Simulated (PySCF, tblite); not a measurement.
**C5H10BN3: geometry, infrared bands and NMR shifts**

What infrared bands and NMR shifts should C5H10BN3 (`CC#C[C@H]1CNB(N)N1`) show?

Computed with tblite 0.8.0 and PySCF 2.14.0, with density-fitted response routines of our own, on a single molecule in the gas phase. Atoms count from 0, in the outputs and in this text.

## Step 1: The molecule as given

19 atoms, charge 0, multiplicity 1; geometry from: force field or distance geometry start.

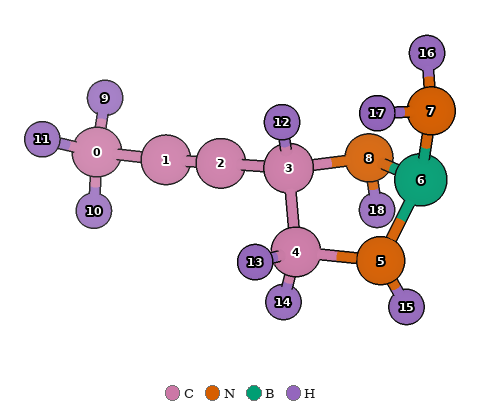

As it starts; carbon pink, nitrogen orange, boron teal, hydrogen purple, atoms numbered.

## Step 2: Relaxing the molecule with GFN2-xTB

What the job is given:

```
{"job": {"kind": "relax", "xc": "GFN2-xTB", "basis": "xTB"}, "charge": 0, "multiplicity": 1}
C      3.832300    -0.191300     0.269800
C      2.342000    -0.130500     0.240000
C      1.151100    -0.113400     0.246600
C     -0.305400    -0.094800     0.237300
C     -0.811700     1.232700    -0.187700
N     -2.191200     1.029300    -0.674300
B     -2.350500    -0.500300    -0.611400
N     -3.112600    -1.112200     0.586900
N     -0.883400    -0.969700    -0.792800
H      4.182300    -1.236400     0.247200
H      4.184700     0.425900    -0.572400
H      4.115500     0.201800     1.264400
H     -0.740900    -0.362900     1.251200
H     -0.867300     1.950100     0.641700
H     -0.199800     1.707800    -1.013700
H     -2.190900     1.303200    -1.659000
H     -2.721600    -2.064400     0.819700
H     -2.818400    -0.531000     1.414400
H     -0.624000    -0.534600    -1.715300
```

On the command line:

```
$ OMP_NUM_THREADS=1 python probes_run.py task.json out
```

The driver reads the jobs from task.json and runs them one after another.

Standard output:

```text
step      E/eV     max force
  0    -699.25036    3.478
  1    -699.67287    4.048
  2    -699.81186    6.359
  3    -700.12021    1.070
  4    -700.20386    0.957
  5    -700.33922    0.909
  6    -700.40206    0.834
  7    -700.50460    0.854
  8    -700.59053    0.949
  9    -700.66975    0.660
 10    -700.71965    0.727
 11    -700.74897    1.061
 12    -700.80420    0.614
 13    -700.87581    0.649
 14    -700.95626    0.521
 15    -701.00627    0.496
 16    -701.05440    0.574
 17    -701.10900    0.497
 18    -701.15396    0.544
 19    -701.19525    0.477
 20    -701.21240    1.265
 21    -701.26200    0.842
 22    -701.30192    0.606
 23    -701.39947    0.548
 24    -701.44909    0.594
 25    -701.49192    0.522
 26    -701.51978    1.350
 27    -701.54289    0.801
 28    -701.59982    0.605
 29    -701.63211    0.467
 30    -701.71121    0.769
 31    -701.76072    0.746
 32    -701.79929    0.516
 33    -701.85220    0.613
 34    -701.89120    0.704
 35    -701.91684    0.599
 36    -701.94273    0.398
 37    -701.96344    0.266
 38    -701.98472    0.430
 39    -701.99667    0.355
 40    -702.01494    0.290
 41    -702.03353    0.289
 42    -702.04610    0.273
 43    -702.05917    0.458
 44    -702.07116    0.303
 45    -702.08166    0.301
 46    -702.08925    0.217
 47    -702.09792    0.205
 48    -702.10635    0.271
 49    -702.11459    0.261
 50    -702.12333    0.221
 51    -702.13323    0.276
 52    -702.14356    0.334
 53    -702.15256    0.287
 54    -702.15391    0.892
 55    -702.16751    0.238
 56    -702.17633    0.208
 57    -702.19409    0.262
 58    -702.20290    0.548
 59    -702.21307    0.228
 60    -702.22193    0.248
 61    -702.23197    0.244
 62    -702.24065    0.244
 63    -702.25034    0.508
 64    -702.25823    0.475
 65    -702.26930    0.177
 66    -702.27883    0.234
 67    -702.28537    0.474
 68    -702.29592    0.425
 69    -702.30467    0.302
 70    -702.31049    0.142
 71    -702.31478    0.277
 72    -702.31787    0.340
 73    -702.32169    0.248
 74    -702.32543    0.120
 75    -702.32986    0.137
 76    -702.33293    0.130
 77    -702.33645    0.131
 78    -702.33968    0.124
 79    -702.34290    0.115
 80    -702.34594    0.115
 81    -702.34882    0.125
 82    -702.35113    0.113
 83    -702.35304    0.120
 84    -702.35525    0.128
 85    -702.35786    0.110
 86    -702.36032    0.110
 87    -702.36295    0.114
 88    -702.36490    0.104
 89    -702.36708    0.106
 90    -702.36889    0.139
 91    -702.37020    0.156
 92    -702.37126    0.091
 93    -702.37231    0.059
 94    -702.37358    0.066
 95    -702.37468    0.065
 96    -702.37575    0.064
 97    -702.37647    0.068
 98    -702.37733    0.114
 99    -702.37858    0.120
100    -702.37991    0.106
101    -702.38068    0.057
102    -702.38105    0.095
103    -702.38135    0.044
104    -702.38169    0.084
105    -702.38212    0.062
106    -702.38252    0.099
107    -702.38281    0.072
108    -702.38302    0.041
109    -702.38324    0.036
110    -702.38345    0.038
111    -702.38372    0.038
112    -702.38389    0.030
113    -702.38399    0.023
114    -702.38408    0.022
115    -702.38422    0.025
116    -702.38438    0.031
117    -702.38454    0.033
118    -702.38471    0.033
119    -702.38493    0.051
120    -702.38531    0.065
121    -702.38583    0.062
122    -702.38631    0.042
123    -702.38660    0.037
124    -702.38675    0.030
125    -702.38687    0.026
126    -702.38702    0.032
127    -702.38719    0.027
128    -702.38737    0.030
129    -702.38754    0.041
130    -702.38781    0.049
131    -702.38813    0.050
132    -702.38847    0.046
133    -702.38879    0.050
134    -702.38914    0.057
135    -702.38948    0.052
136    -702.38976    0.057
137    -702.38989    0.030
138    -702.38996    0.030
139    -702.39002    0.027
140    -702.39010    0.024
141    -702.39018    0.028
142    -702.39024    0.024
143    -702.39030    0.019
144    -702.39037    0.019
145    -702.39045    0.018
146    -702.39052    0.023
147    -702.39059    0.020
148    -702.39065    0.019
149    -702.39072    0.019
150    -702.39080    0.026
151    -702.39090    0.045
152    -702.39094    0.052
153    -702.39109    0.027
154    -702.39117    0.026
155    -702.39130    0.044
156    -702.39139    0.043
157    -702.39151    0.044
158    -702.39164    0.093
159    -702.39192    0.039
160    -702.39210    0.029
161    -702.39185    0.135
162    -702.39257    0.049
163    -702.39276    0.043
164    -702.39263    0.154
165    -702.39334    0.022
166    -702.39349    0.023
167    -702.39366    0.052
168    -702.39373    0.026
169    -702.39377    0.011
170    -702.39380    0.009
```

The steps of the relaxation: (not every step is listed)

```tsv
step	energy from step 0 (eV)	largest force (eV/Å)
0	0.0000	3.4782
1	-0.4225	4.0478
2	-0.5615	6.3595
3	-0.8699	1.0705
4	-0.9535	0.9566
5	-1.0889	0.9090
6	-1.1517	0.8337
7	-1.2542	0.8538
8	-1.3402	0.9494
23	-2.1491	0.5483
38	-2.7344	0.4305
53	-2.9022	0.2869
68	-3.0456	0.4253
83	-3.1027	0.1205
98	-3.1270	0.1143
113	-3.1336	0.0228
128	-3.1370	0.0305
143	-3.1399	0.0187
158	-3.1413	0.0929
165	-3.1430	0.0220
166	-3.1431	0.0230
167	-3.1433	0.0525
168	-3.1434	0.0258
169	-3.1434	0.0114
170	-3.1434	0.0094
```

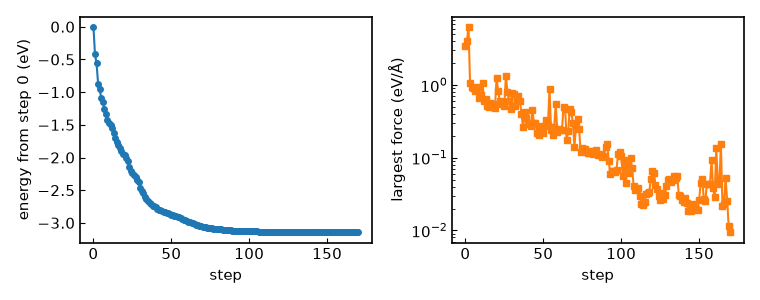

Energy and force, step by step.

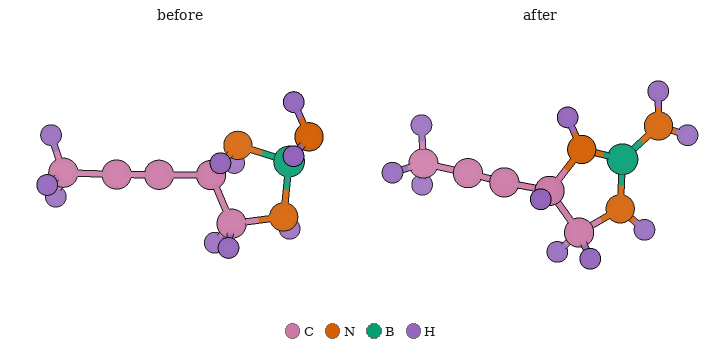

Before and after, at one scale.

Close pairs (by a distance rule), those that changed most:

```tsv
bond	before (Å)	after (Å)	change (Å)
B6–N7	1.546	1.408	-0.139
B6–N8	1.551	1.421	-0.130
N5–B6	1.539	1.416	-0.123
C3–C4	1.483	1.552	+0.069
N7–H16	1.055	1.002	-0.054
N7–H17	1.053	1.002	-0.051
N8–H18	1.052	1.004	-0.048
C0–C1	1.492	1.448	-0.044
```

The end geometry stands in the next job.

## Step 3: Infrared spectrum with GFN2-xTB

What the job is given:

```
{"job": {"kind": "ir", "xc": "GFN2-xTB", "basis": "xTB"}, "charge": 0, "multiplicity": 1}
C      3.671681    -0.411021    -0.376608
C      2.341289    -0.103188     0.105569
C      1.251564     0.184380     0.515172
C     -0.100348     0.456423     0.993658
C     -0.787641     1.570691     0.160552
N     -1.813811     0.880921    -0.583410
B     -1.944302    -0.470649    -0.180376
N     -2.870143    -1.410999    -0.670540
N     -0.971983    -0.691780     0.831870
H      3.762715    -1.480610    -0.565381
H      3.866218     0.127986    -1.303736
H      4.415142    -0.119383     0.365419
H     -0.033977     0.748498     2.055333
H     -1.214448     2.337247     0.824794
H     -0.064534     2.062610    -0.504235
H     -2.391937     1.431705    -1.190324
H     -2.917741    -2.354878    -0.338179
H     -3.568616    -1.186664    -1.352589
H     -0.638935    -1.562038     1.205551
```

Standard output:

```text
mode    cm-1     km/mol
  1      19.2      0.01
  2      34.9      0.37
  3      81.2      1.01
  4     121.7     10.55
  5     157.2     13.76
  6     203.7    136.09
  7     261.6      3.33
  8     274.2      0.93
  9     289.4      1.32
 10     330.2     27.42
 11     392.5    147.25
 12     403.3      2.78
 13     423.4    129.05
 14     468.3      1.09
 15     498.6     33.59
 16     579.8      0.24
 17     708.7      1.66
 18     752.3     10.90
 19     806.8      8.74
 20     879.0      6.78
 21     959.9      4.05
 22    1007.4      1.00
 23    1024.8     10.13
 24    1034.0      7.09
 25    1072.4     14.09
 26    1132.0     39.33
 27    1164.4     10.25
 28    1169.8     15.69
 29    1200.8      4.05
 30    1226.5     85.78
 31    1248.5     23.28
 32    1290.8     62.02
 33    1313.1     31.97
 34    1373.4    223.89
 35    1389.6      0.82
 36    1459.5     46.22
 37    1459.8     12.82
 38    1460.8    316.97
 39    1495.7      1.94
 40    1538.6    278.24
 41    2403.9     10.36
 42    2802.9     53.76
 43    2832.2    138.52
 44    2886.5     85.56
 45    2998.2     28.56
 46    2999.9     26.11
 47    3007.8     33.88
 48    3518.2      5.39
 49    3524.9      8.16
 50    3542.4      0.38
 51    3584.2      2.48
```

The strongest bands and the atoms that carry them (share of the mass-weighted mode):

```tsv
cm⁻¹	km/mol	atoms
204	136.1	H17 36 %, H16 36 %
392	147.2	H18 32 %, C2 21 %, H15 12 %
423	129.1	H18 31 %, C2 24 %
1226	85.8	B6 24 %, H18 23 %, H15 19 %, H12 17 %
1373	223.9	B6 30 %, N8 15 %, N5 14 %, H13 12 %
1461	317.0	B6 37 %, N5 10 %
1539	278.2	H17 33 %, H16 33 %, N7 18 %, B6 13 %
2832	138.5	H13 67 %, H14 18 %
```

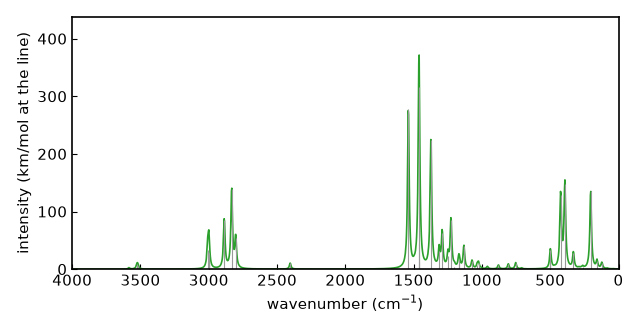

The infrared spectrum from these modes, unscaled. Lines are broadened to a width of 14 cm⁻¹ (Lorentzian).

## Step 4: Shielding tensors: PBE0/pcSseg-1

Same as in step 3 but for these lines:

```diff
@@ -1,2 +1,2 @@
-{"job": {"kind": "ir", "xc": "GFN2-xTB", "basis": "xTB"}, "charge": 0, "multiplicity": 1}
+{"job": {"kind": "nmr", "xc": "PBE0", "basis": "pcSseg-1"}, "charge": 0, "multiplicity": 1}
 C      3.671681    -0.411021    -0.376608
```

Level: GIAO PBE0/pcSseg-1 NMR shielding, non-relativistic, gas phase.

Standard output:

```text
coarse grid: 15904 points
cycle   1  E = -385.0605469084  dE =  1.448e+00  |g| = 6.291e-01  |ddm| = 4.330e+00
cycle   2  E = -385.0451288668  dE =  1.542e-02  |g| = 7.072e-01  |ddm| = 1.301e+00
cycle   3  E = -385.1539269012  dE = -1.088e-01  |g| = 6.611e-02  |ddm| = 6.856e-01
cycle   4  E = -385.1546946814  dE = -7.678e-04  |g| = 2.887e-02  |ddm| = 9.688e-02
cycle   5  E = -385.1548498201  dE = -1.551e-04  |g| = 1.417e-02  |ddm| = 3.598e-02
cycle   6  E = -385.1548944081  dE = -4.459e-05  |g| = 4.308e-03  |ddm| = 1.340e-02
cycle   7  E = -385.1548986745  dE = -4.266e-06  |g| = 8.104e-04  |ddm| = 4.696e-03
final grid: 153944 points
cycle   8  E = -385.2007762103  dE = -3.923e-05  |g| = 9.721e-03  |ddm| = 5.336e-02
cycle   9  E = -385.2007688077  dE =  7.403e-06  |g| = 1.154e-02  |ddm| = 1.760e-02
cycle  10  E = -385.2007974358  dE = -2.863e-05  |g| = 1.237e-03  |ddm| = 8.751e-03
cycle  11  E = -385.2007977546  dE = -3.188e-07  |g| = 4.982e-04  |ddm| = 1.322e-03
cycle  12  E = -385.2007978114  dE = -5.678e-08  |g| = 1.344e-04  |ddm| = 5.000e-04
cycle  13  E = -385.2007978156  dE = -4.277e-09  |g| = 2.185e-05  |ddm| = 1.806e-04
cycle  14  E = -385.2007978157  dE = -9.413e-11  |g| = 6.525e-06  |ddm| = 3.178e-05
converged SCF energy = -385.2007978157

GIAO shielding tensors (ppm)
atom      isotropic    diamagn.    paramagn.     s11        s22        s33       span
  0 C      182.012     253.365     -71.353    174.868    175.105    196.063     21.195
  1 C      103.494     268.570    -165.076     28.250     31.420    250.812    222.561
  2 C       94.876     265.057    -170.182     -3.062      6.725    280.964    284.026
  3 C      138.067     243.330    -105.263    119.075    134.006    161.119     42.044
  4 C      130.476     246.412    -115.937    108.588    129.385    153.454     44.865
  5 N      215.045     320.962    -105.917    181.668    186.684    276.784     95.117
  6 B       79.261     197.310    -118.049     57.012     84.683     96.089     39.077
  7 N      231.831     314.948     -83.117    205.180    223.840    266.474     61.294
  8 N      195.816     323.917    -128.101    165.475    181.951    240.023     74.548
  9 H       29.754      29.798      -0.044     24.516     28.267     36.480     11.963
 10 H       29.745      29.830      -0.085     24.420     28.213     36.603     12.183
 11 H       29.736      26.776       2.960     24.481     27.898     36.830     12.349
 12 H       27.211      29.636      -2.425     22.555     25.990     33.089     10.535
 13 H       27.752      29.439      -1.687     22.861     26.593     33.802     10.941
 14 H       28.001      30.842      -2.841     24.035     26.993     32.974      8.939
 15 H       30.761      32.297      -1.537     22.725     28.715     40.842     18.117
 16 H       30.237      30.681      -0.445     23.247     27.405     40.058     16.810
 17 H       30.249      29.625       0.624     23.273     27.125     40.348     17.076
 18 H       30.410      34.994      -4.584     23.499     29.608     38.122     14.623
```

It took 40 s on 1 thread of Arm Neoverse V1, shared host; peak memory 0.9 GiB.

Shifts follow as δ = σ(reference) − σ, with reference shieldings (ppm) from runs at the same level and on the same kind of geometry: 1H TMS 31.72, 13C TMS 186.9, 15N NH3 267.7, 11B BF3·OEt2 100.1. The references are single molecules in the gas phase, so shifts against H2O, NH3, PH3, H3PO4 or CFCl3 are not on the usual liquid scales and can be off by tens of ppm. Atoms listed in one row are averaged.

```tsv
atoms	environment	σ (ppm)	δ (ppm)	δ scaled to CDCl3
C2	alkyne carbon	94.9	92.0	87.9
C1	alkyne carbon	103.5	83.4	79.5
C4	sp3 CH2 bonded to N	130.5	56.4	53.2
C3	propargylic sp3 CH bonded to N	138.1	48.9	45.8
C0	propargylic methyl carbon	182.0	4.9	2.9
H12	hydrogen on a propargylic sp3 CH bonded to N	27.21	4.51	4.35
H13	hydrogen on an sp3 CH2 bonded to N	27.75	3.97	3.84
H14	hydrogen on an sp3 CH2 bonded to N	28.00	3.72	3.61
H9, H10, H11	hydrogen on a propargylic methyl carbon	29.75	1.97	1.96
H16, H17	hydrogen on a nitrogen bonded to B	30.24	1.47	–
H18	hydrogen on a nitrogen bonded to C, B, in a 5-membered ring	30.41	1.31	–
H15	hydrogen on a nitrogen bonded to C, B, in a 5-membered ring	30.76	0.96	–
N8	nitrogen bonded to C, B, H, in a 5-membered ring	195.8	71.9	–
N5	nitrogen bonded to C, B, H, in a 5-membered ring	215.0	52.7	–
N7	nitrogen bonded to B, 2 H	231.8	35.9	–
B6	boron bonded to 3 N, in a 5-membered ring	79.3	20.8	–
```

The scaled column applies a straight-line fit of computed shieldings to shifts measured in CDCl3 (root-mean-square error 0.16 ppm for H, 1.9 ppm for C).

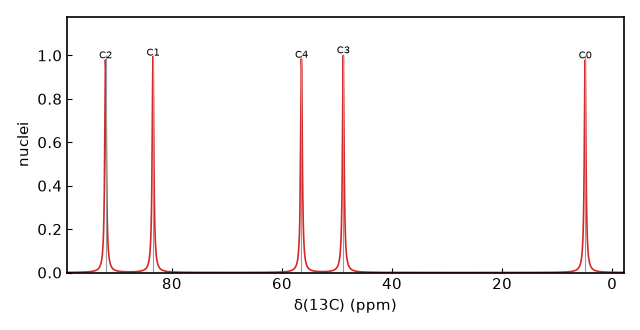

13C lines at the computed shifts, without couplings. Lines are broadened to a width of 0.35 ppm (Lorentzian).

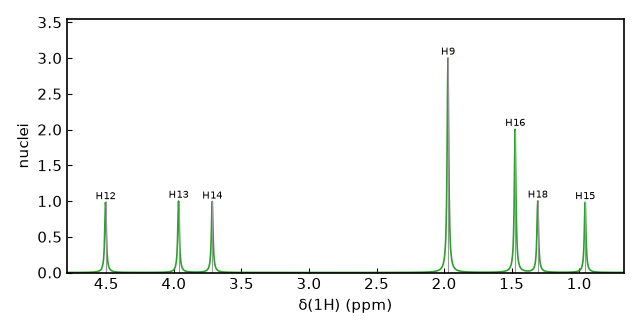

1H lines at the computed shifts, without couplings. Lines are broadened to a width of 0.01 ppm (Lorentzian).

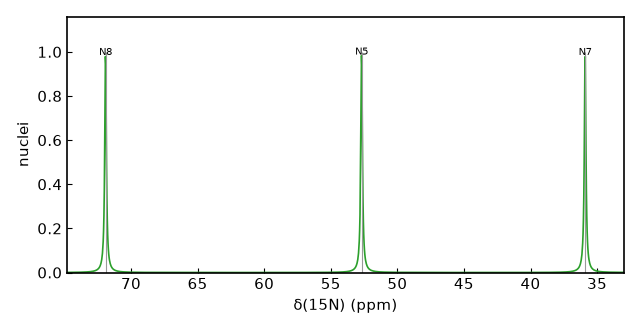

15N lines at the computed shifts, without couplings. Lines are broadened to a width of 0.14 ppm (Lorentzian).

The run also stored atomic charges by several schemes (e):

```tsv
atoms	Mulliken	IAO	Hirshfeld	ESP fit
C0	-0.18	-0.43	-0.10	-0.59
C1	-0.35	-0.06	-0.06	0.26
C2	0.09	-0.09	-0.07	-0.50
C3	-0.11	-0.01	0.03	0.42
C4	0.05	-0.13	-0.02	-0.07
N5	-0.56	-0.47	-0.22	-0.59
B6	0.57	0.33	0.17	0.74
N7	-0.49	-0.62	-0.28	-1.16
N8	-0.52	-0.47	-0.21	-0.85
```

Hirshfeld charges:

C0 -0.10; C1 -0.06; C2 -0.07; C3 0.03; C4 -0.02; N5 -0.22; B6 0.17; N7 -0.28; N8 -0.21; H9 0.06; H10 0.06; H11 0.06; H12 0.04; H13 0.03; H14 0.03; H15 0.12; H16 0.12; H17 0.12; H18 0.12

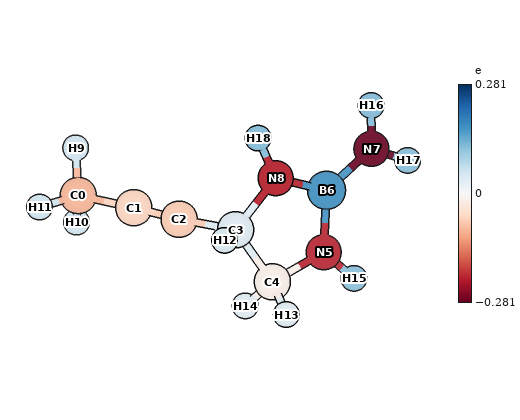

Hirshfeld charges, as colours on the atoms.

Mayer bond orders: C0–C1 1.22, C1–C2 2.61, C2–C3 0.96, C3–C4 1.03, C4–N5 0.98, N5–B6 1.08, B6–N7 1.20, B6–N8 1.07, N8–C3 1.01.

Ring of atoms C3, C4, N5, B6, N8: NICS(0) -6.6, NICS(1) -1.7, NICS(1)zz -2.2 ppm (means of both faces).

## Step 5: Results

| quantity | value |
| --- | --- |
| strongest single infrared mode (GFN2-xTB) | 1461 cm⁻¹, 317 km/mol |
| zero-point energy (GFN2-xTB) | 95.5 kcal/mol |
| 13C shifts against TMS (PBE0/pcSseg-1) | 92.0, 83.4, 56.4, 48.9, 4.9 ppm |
| 1H shifts against TMS (PBE0/pcSseg-1, means over atoms taken as alike) | 4.51, 3.97, 3.72, 1.97, 1.47, 1.31, 0.96 ppm |
| 15N shifts against NH3 (PBE0/pcSseg-1) | 71.9, 52.7, 35.9 ppm |
| 11B shifts against BF3·OEt2 (PBE0/pcSseg-1) | 20.8 ppm |

In words: Over 170 steps the energy fell by 3.143 eV; of the close pairs, B6–N7 changed most, 1.546 to 1.408 Å. All 51 modes are real, so the xTB geometry is a minimum. Unscaled tight-binding wavenumbers are off by several per cent, some by more. Its intensities can rank the bands wrongly. At PBE0/pcSseg-1: The widest tensor belongs to C2: span 284 ppm, with a paramagnetic part of -170 ppm.
